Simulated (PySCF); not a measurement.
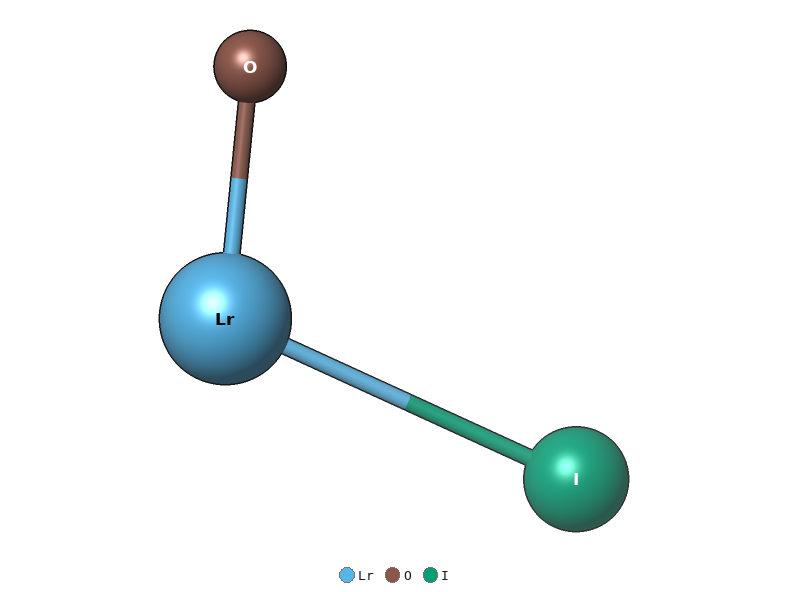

All atoms lie in one plane, which faces the viewer. Charge 0, singlet. Computed geometry: PBE0/RSC97/def2-SVP with core potentials optimisation.

Q: List the symmetry elements and name the point group.

A: It has 1 mirror plane, so the point group is Cs. The group has 2 operations. The geometry is achiral, and symmetry allows a dipole moment.

The search tried a few shapes and spins; others may lie lower.

Cost: the calculation behind this (3 atoms in its input) took 71 s on 4 threads (processor not recorded).
